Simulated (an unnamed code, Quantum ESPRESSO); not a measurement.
# BaHF (P-6m2): Raman and infrared activity

Wanted: vibrational spectra of BaHF (P-6m2) from linear and non-linear response.

Method: DFT LDA, scalar-relativistic, plane waves, PseudoDojo norm-conserving pseudopotentials, in Quantum ESPRESSO 8.0 development, patched.

The structure was built from a prototype and need not be the compound's stable phase.

## (1) The starting structure

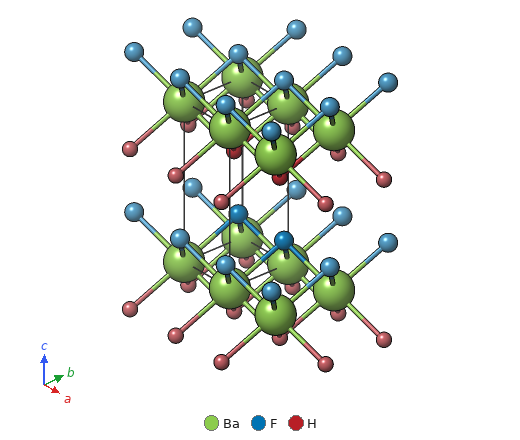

Start, viewed from a free direction; barium green, fluorine blue, hydrogen red. 2×1×1 cells are drawn. Some periodic images of atoms are drawn too.

## (2) A first look

Before anything dear is run, a loose run with smearing shows whether this is a metal and how far the cell is from rest.

The input, probe.in:

```
&CONTROL
  calculation = 'scf'
  prefix      = 'x'
  outdir      = './tmp'
  pseudo_dir  = './pseudo'
  tprnfor     = .true.
  tstress     = .true.
  verbosity   = 'high'
/
&SYSTEM
  ibrav       = 0
  nat         = 3
  ntyp        = 3
  ecutwfc     = 84.0
  occupations = 'smearing'
  smearing    = 'gaussian'
  degauss     = 0.01
/
&ELECTRONS
  conv_thr         = 1.0d-07
  mixing_beta      = 0.7
  electron_maxstep = 100
/
ATOMIC_SPECIES
 Ba    137.3270  Ba.upf
 F      18.9984  F.upf
 H       1.0080  H.upf
CELL_PARAMETERS angstrom
     3.839552280    0.000000000    0.000000000
    -1.919776140    3.325149810    0.000000000
     0.000000000    0.000000000    6.143283650
ATOMIC_POSITIONS crystal
 Ba     0.000000000   0.000000000   0.000000000
 F      0.333333330   0.666666670   0.250000000
 H      0.666666670   0.333333330   0.750000000
K_POINTS automatic
 6 6 4 0 0 0
```

Started as:

```console
OMP_NUM_THREADS=1 mpirun -n 4 pw.x -nk 4 -in probe.in > probe.out
```

Log:

```text
[banners, grids, parts of the stress and lines that vanish by symmetry left out]
Program PWSCF v.8.0dev
     Message from routine setup:
     using ibrav=0 with symmetry is DISCOURAGED, use correct ibrav instead
[...]
kinetic-energy cutoff     =      84.0000  Ry
     charge density cutoff     =     336.0000  Ry
     scf convergence threshold =      1.0E-07
[...]
Exchange-correlation= SLA-PW-NOGX-NOGC
                           (   1   4   0   0   0   0   0)
[...]
6 Sym. Ops. (no inversion) found
[...]
(     0          1          0      )
                  (     0          0          1      )
[...]
(  0.0000000  1.0000000  0.0000000 )
                  (  0.0000000  0.0000000  1.0000000 )
[...]
(    -1         -1          0      )
                  (     0          0          1      )
[...]
(    -1          0          0      )
                  (     0          0          1      )
[...]
( -0.8660254 -0.5000000  0.0000000 )
                  (  0.0000000  0.0000000  1.0000000 )
[...]
number of k points=    24  Gaussian smearing, width (Ry)=  0.0100
[...]
End of self-consistent calculation
[...]
the Fermi energy is     2.8066 ev
!    total energy              =    -106.83545212 Ry
[...]
convergence has been achieved in   9 iterations
[...]
atom    1 type  1   force =     0.00000000   -0.00000000    0.03113004
     atom    2 type  2   force =     0.00000000    0.00000000   -0.06685097
     atom    3 type  3   force =     0.00000000   -0.00000000    0.03572093
[...]
Total force =     0.081940     Total SCF correction =     0.000056
[...]
total   stress  (Ry/bohr**3)                   (kbar)     P=      -20.39
[...]
XML data file, charge density, pseudopotentials, collected wavefunctions

   JOB DONE.
```

Run time: 7.9 s. Hardware: 4 MPI ranks of Intel Xeon Platinum 8559C (Emerald Rapids), shared host.

This step gave:

```
volume per atom   : 26.14 Å³
pressure          : -2.039 GPa
gap on the k-mesh : 2.347 eV
```

A gap of 2.3 eV opens on this mesh, so the crystal is taken as an insulator; the start stands at -2.0 GPa.

## (3) Relaxing the cell and atoms

The relaxation runs at a cutoff a fifth above that of the response, since stress converges more slowly with the basis than frequencies do. Forces and stress are brought to rest with tight thresholds.

The input, relax.in:

```
&CONTROL
  calculation   = 'vc-relax'
  prefix        = 'x'
  outdir        = './tmp'
  pseudo_dir    = './pseudo'
  tprnfor       = .true.
  tstress       = .true.
  forc_conv_thr = 2.0d-05
  etot_conv_thr = 1.0d-07
  nstep         = 40
/
&SYSTEM
  ibrav       = 0
  nat         = 3
  ntyp        = 3
  ecutwfc     = 101
  occupations = 'fixed'
  nbnd        = 11
/
&ELECTRONS
  conv_thr         = 1.0d-11
  mixing_beta      = 0.7
  electron_maxstep = 100
/
&IONS
/
&CELL
  press_conv_thr = 0.2
/
ATOMIC_SPECIES
 Ba    137.3270  Ba.upf
 F      18.9984  F.upf
 H       1.0080  H.upf
CELL_PARAMETERS angstrom
     3.839552280    0.000000000    0.000000000
    -1.919776140    3.325149810    0.000000000
     0.000000000    0.000000000    6.143283650
ATOMIC_POSITIONS crystal
 Ba     0.000000000   0.000000000   0.000000000
 F      0.333333330   0.666666670   0.250000000
 H      0.666666670   0.333333330   0.750000000
K_POINTS automatic
 9 9 4 0 0 0
```

Started as:

```console
OMP_NUM_THREADS=1 mpirun -n 4 pw.x -nk 4 -in relax.in > relax.out
```

Log:

```text
[banners, grids, parts of the stress and lines that vanish by symmetry left out]
[banner, memory and clock lines left out]
Program PWSCF v.8.0dev

[...]
kinetic-energy cutoff     =     101.0000  Ry
     charge density cutoff     =     404.0000  Ry
     scf convergence threshold =      1.0E-11
[...]
energy convergence thresh.=      1.0E-07
     force convergence thresh. =      2.0E-05
     press convergence thresh. =      2.0E-01
     Exchange-correlation= SLA-PW-NOGX-NOGC
                           (   1   4   0   0   0   0   0)
[...]
6 Sym. Ops. (no inversion) found
[...]
number of k points=    43
[...]
End of self-consistent calculation
[...]
highest occupied, lowest unoccupied level (ev):     2.1312    4.5146
!    total energy              =    -106.83547660 Ry
[...]
convergence has been achieved in  12 iterations
[...]
atom    1 type  1   force =     0.00000000    0.00000000    0.03113064
     atom    2 type  2   force =     0.00000000    0.00000000   -0.06685752
     atom    3 type  3   force =     0.00000000    0.00000000    0.03572687
     Total force =     0.081948     Total SCF correction =     0.000006
[...]
total   stress  (Ry/bohr**3)                   (kbar)     P=      -20.40
[...]
number of bfgs steps    =   0
[...]
CELL_PARAMETERS (angstrom)
[...]
ATOMIC_POSITIONS (crystal)
Ba               0.0000000000        0.0000000000        0.0026815672
F                0.3333333300        0.6666666700        0.2442409504
H                0.6666666700        0.3333333300        0.7530774825
[...]
New effective cutoffs (rho, wfc):  414.49  104.07
[...]
End of self-consistent calculation
[...]
highest occupied, lowest unoccupied level (ev):     2.2730    4.7816
!    total energy              =    -106.84651806 Ry
[...]
convergence has been achieved in   9 iterations
[...]
atom    1 type  1   force =     0.00000000    0.00000000    0.02559929
     atom    2 type  2   force =     0.00000000    0.00000000   -0.05773035
     atom    3 type  3   force =     0.00000000    0.00000000    0.03213106
     Total force =     0.070856     Total SCF correction =     0.000001
[...]
total   stress  (Ry/bohr**3)                   (kbar)     P=      -14.35
[...]
number of bfgs steps    =   1
[...]
WARNING: bfgs curvature condition failed, Theta= 0.926
[...]
CELL_PARAMETERS (angstrom)
[...]
ATOMIC_POSITIONS (crystal)
Ba               0.0000000000        0.0000000000        0.0054441816
[...]
New effective cutoffs (rho, wfc):  428.89  107.67
[...]
End of self-consistent calculation
[...]
highest occupied, lowest unoccupied level (ev):     2.4084    5.0621
!    total energy              =    -106.85689642 Ry
[...]
convergence has been achieved in   9 iterations
[...]
atom    1 type  1   force =    -0.00000000    0.00000000    0.01974524
     atom    2 type  2   force =     0.00000000    0.00000000   -0.04790283
     atom    3 type  3   force =     0.00000000    0.00000000    0.02815759
     Total force =     0.058970     Total SCF correction =     0.000001
[...]
total   stress  (Ry/bohr**3)                   (kbar)     P=       -7.94
[...]
number of bfgs steps    =   2
[...]
CELL_PARAMETERS (angstrom)
[...]
ATOMIC_POSITIONS (crystal)
[...]
Total force =     0.000855     Total SCF correction =     0.000001
[...]
total   stress  (Ry/bohr**3)                   (kbar)     P=        0.79
[...]
number of bfgs steps    =  31
[...]
highest occupied, lowest unoccupied level (ev):     5.2121    7.6188
!    total energy              =    -106.91246910 Ry
[...]
convergence has been achieved in   7 iterations
[...]
Total force =     0.000195     Total SCF correction =     0.000000
[...]
total   stress  (Ry/bohr**3)                   (kbar)     P=        1.08
[...]
number of bfgs steps    =  32
[...]
highest occupied, lowest unoccupied level (ev):     5.1609    7.5835
!    total energy              =    -106.91247473 Ry
[...]
convergence has been achieved in   8 iterations
[...]
Total force =     0.000066     Total SCF correction =     0.000000
[...]
total   stress  (Ry/bohr**3)                   (kbar)     P=        0.04
[...]
number of bfgs steps    =  33
[...]
New effective cutoffs (rho, wfc): 1015.36  254.22
[...]
highest occupied, lowest unoccupied level (ev):     5.1724    7.5880
!    total energy              =    -106.91247596 Ry
[...]
convergence has been achieved in   7 iterations
[...]
atom    2 type  2   force =     0.00000000   -0.00000000    0.00002005
     atom    3 type  3   force =    -0.00000000    0.00000000   -0.00000289
     Total force =     0.000027     Total SCF correction =     0.000000
[...]
total   stress  (Ry/bohr**3)                   (kbar)     P=        0.02
[...]
number of bfgs steps    =  34
[...]
CELL_PARAMETERS (angstrom)
[...]
ATOMIC_POSITIONS (crystal)
[...]
New effective cutoffs (rho, wfc): 1015.62  254.28
[...]
End of self-consistent calculation
[...]
highest occupied, lowest unoccupied level (ev):     5.1734    7.5882
!    total energy              =    -106.91247600 Ry
[...]
convergence has been achieved in   7 iterations
[...]
atom    1 type  1   force =    -0.00000000    0.00000000   -0.00000169
     atom    2 type  2   force =     0.00000000   -0.00000000    0.00000176
     atom    3 type  3   force =    -0.00000000    0.00000000   -0.00000007
     Total force =     0.000002     Total SCF correction =     0.000000
[...]
total   stress  (Ry/bohr**3)                   (kbar)     P=        0.00
[...]
bfgs converged in  36 scf cycles and  35 bfgs steps
[...]
End of BFGS Geometry Optimization
     Final enthalpy           =    -106.9124760022 Ry
     File ./tmp/x.bfgs deleted, as requested
[...]
CELL_PARAMETERS (angstrom)
[...]
ATOMIC_POSITIONS (crystal)
[...]
F                0.3333333300        0.6666666700        0.1666471269
H                0.6666666700        0.3333333300        0.6666612514
[...]
Final scf calculation at the relaxed structure.
[...]
kinetic-energy cutoff     =     101.0000  Ry
     charge density cutoff     =     404.0000  Ry
     scf convergence threshold =      1.0E-13
[...]
press convergence thresh. =      2.0E-01
     Exchange-correlation= SLA-PW-NOGX-NOGC
                           (   1   4   0   0   0   0   0)
[...]
6 Sym. Ops. (no inversion) found
[...]
number of k points=    43
[...]
End of self-consistent calculation
[...]
highest occupied, lowest unoccupied level (ev):     5.1735    7.5882
!    total energy              =    -106.91246858 Ry
[...]
convergence has been achieved in  12 iterations
[...]
atom    1 type  1   force =     0.00000000   -0.00000000   -0.00000164
     atom    2 type  2   force =    -0.00000000    0.00000000    0.00000170
     atom    3 type  3   force =     0.00000000   -0.00000000   -0.00000006
     Total force =     0.000002     Total SCF correction =     0.000000
[...]
total   stress  (Ry/bohr**3)                   (kbar)     P=       -0.02
[...]
XML data file, charge density, pseudopotentials, collected wavefunctions
```

Run time: 6.5 min. Hardware: 4 MPI ranks.

Relaxation path (22 of 37):

| step | energy less that of the first step (eV) | largest force (eV/Å) | volume (Å³) |
| --- | --- | --- | --- |
| 1 | 0.0000 | 1.7190 | 78.43 |
| 3 | -0.2914 | 1.2316 | 76.84 |
| 4 | -0.4621 | 0.8826 | 75.91 |
| 6 | -0.8118 | 0.0961 | 73.53 |
| 8 | -0.8972 | 0.1779 | 71.93 |
| 10 | -0.9003 | 0.1668 | 72.02 |
| 11 | -0.9027 | 0.1488 | 72.10 |
| 13 | -0.9090 | 0.1010 | 72.03 |
| 15 | -0.9208 | 0.1255 | 70.57 |
| 16 | -0.9325 | 0.1613 | 68.67 |
| 18 | -0.9599 | 0.3130 | 60.40 |
| 20 | -0.9888 | 0.2887 | 60.48 |
| 22 | -1.0080 | 0.1593 | 58.32 |
| 23 | -1.0094 | 0.1664 | 58.08 |
| 25 | -1.0124 | 0.1674 | 58.08 |
| 27 | -1.0209 | 0.1495 | 58.27 |
| 28 | -1.0277 | 0.1273 | 58.46 |
| 30 | -1.0437 | 0.0540 | 58.94 |
| 32 | -1.0474 | 0.0156 | 59.10 |
| 34 | -1.0476 | 0.0014 | 59.34 |
| 35 | -1.0476 | 0.0005 | 59.28 |
| 37 | -1.0475 | 0.0000 | 59.28 |

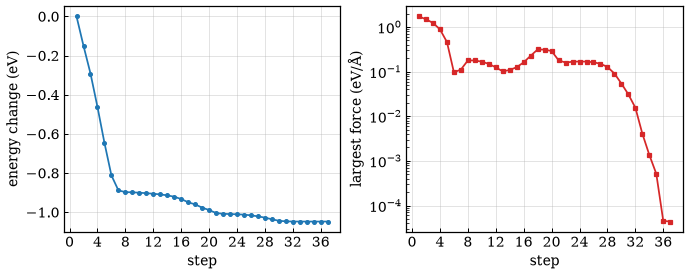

Energy and largest force along the relaxation.

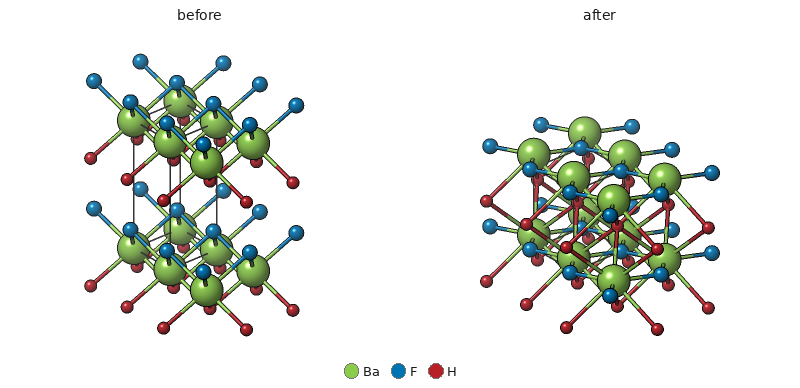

Before and after, at one scale.

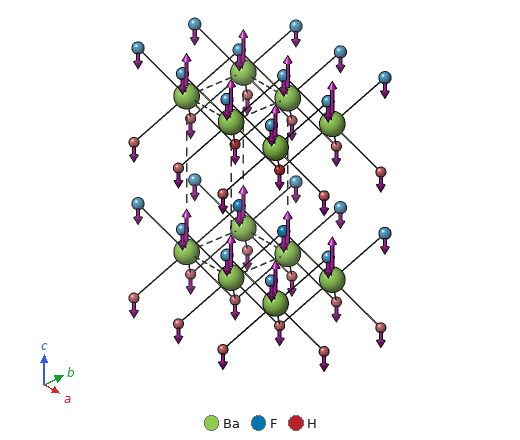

Displacements in the relaxation, exaggerated, measured against the changing cell; the longest in the cell stands for 0.64 Å. 2×1×1 cells are drawn. Some periodic images of atoms are drawn too.

| cell as run | before | after | change |
| --- | --- | --- | --- |
| a (Å) | 3.840 | 4.210 | +9.6 % |
| b (Å) | 3.840 | 4.210 | +9.6 % |
| c (Å) | 6.143 | 3.862 | -37.1 % |
| volume (Å³/atom) | 26.14 | 19.76 | -24.4 % |

The atoms that moved most (Å, as changes of fractional coordinates times the final cell):

| atom | dx | dy | dz | length |
| --- | --- | --- | --- | --- |
| Ba1 | 0.000 | 0.000 | 0.644 | 0.644 |
| F2 | 0.000 | 0.000 | -0.322 | 0.322 |
| H3 | 0.000 | 0.000 | -0.322 | 0.322 |

Final coordinates:

```
CELL_PARAMETERS angstrom
4.21002 0.00000 0.00000
-2.10501 3.64598 0.00000
0.00000 0.00000 3.86184
ATOMIC_POSITIONS crystal
Ba 0.00000 0.00000 0.16669
F 0.33333 0.66667 0.16665
H 0.66667 0.33333 0.66666
```

The last row of the table of steps is pw.x's closing run on a basis chosen anew for the final cell, so its energy can jump.

Numbers from this step:

| Quantity | Value |
| --- | --- |
| volume per atom | 19.76 Å³ |
| pressure | -0.001667 GPa |
| gap on the k-mesh | 2.415 eV |

The volume changes by -24.4 % from the cell with which this run began.

## (4) Self-consistent run for the response

The response is built on this ground state, so it is converged far tighter than an energy would need. With a gap, occupations are fixed, which also allows the response to an electric field.

The input, scf.in:

```
&CONTROL
  calculation = 'scf'
  prefix      = 'x'
  outdir      = './tmp'
  pseudo_dir  = './pseudo'
  tprnfor     = .true.
  tstress     = .true.
/
&SYSTEM
  ibrav       = 0
  nat         = 3
  ntyp        = 3
  ecutwfc     = 84.0
  occupations = 'fixed'
  nbnd        = 11
/
&ELECTRONS
  conv_thr         = 1.0d-12
  mixing_beta      = 0.7
  electron_maxstep = 100
/
ATOMIC_SPECIES
 Ba    137.3270  Ba.upf
 F      18.9984  F.upf
 H       1.0080  H.upf
CELL_PARAMETERS angstrom
     4.210015563    0.000000000    0.000000000
    -2.105007782    3.645980428    0.000000000
     0.000000000    0.000000000    3.861843939
ATOMIC_POSITIONS crystal
 Ba     0.000000000   0.000000000   0.166666667
 F      0.333333333   0.666666667   0.166666667
 H      0.666666667   0.333333333   0.666666667
K_POINTS automatic
 10 10 4 0 0 0
```

Started as:

```console
OMP_NUM_THREADS=1 mpirun -n 4 pw.x -nk 4 -in scf.in > scf.out
```

Log:

```text
[banners, grids, parts of the stress and lines that vanish by symmetry left out]
[banner, memory and clock lines left out]
Program PWSCF v.8.0dev

[...]
kinetic-energy cutoff     =      84.0000  Ry
     charge density cutoff     =     336.0000  Ry
     scf convergence threshold =      1.0E-12
[...]
Exchange-correlation= SLA-PW-NOGX-NOGC
                           (   1   4   0   0   0   0   0)
[...]
12 Sym. Ops. (no inversion) found ( 6 have fractional translation)
[...]
number of k points=    42
[...]
c_bands:  1 eigenvalues not converged
[...]
End of self-consistent calculation
[...]
highest occupied, lowest unoccupied level (ev):     5.1735    7.5979
!    total energy              =    -106.91244420 Ry
[...]
convergence has been achieved in  12 iterations
[...]
atom    1 type  1   force =     0.00000000    0.00000000    0.00000000
     atom    2 type  2   force =     0.00000000    0.00000000    0.00000000
     atom    3 type  3   force =     0.00000000    0.00000000    0.00000000
     Total force =     0.000000     Total SCF correction =     0.000000
[...]
total   stress  (Ry/bohr**3)                   (kbar)     P=       -0.02
[...]
XML data file, charge density, pseudopotentials, collected wavefunctions
```

Elapsed: 9.5 s, on 4 MPI ranks; 37 s of CPU time.

Numbers from this step:

* gap on the k-mesh: 2.424 eV

The cell stands at -0.0017 GPa, close enough for phonons.

[end of part 1 of 3]

[Host names and launcher messages were left out of these logs when they were recorded.]

[Logs are printed without paths, hosts, clocks, repeated set-up lines and the standing remarks that a program may print on its own settings, such as how far it seeks lower states.]

[Hosts, paths, dates, database ids (printed as entryN), source tags and the programs' standing remarks are cut or masked in the printed files.]
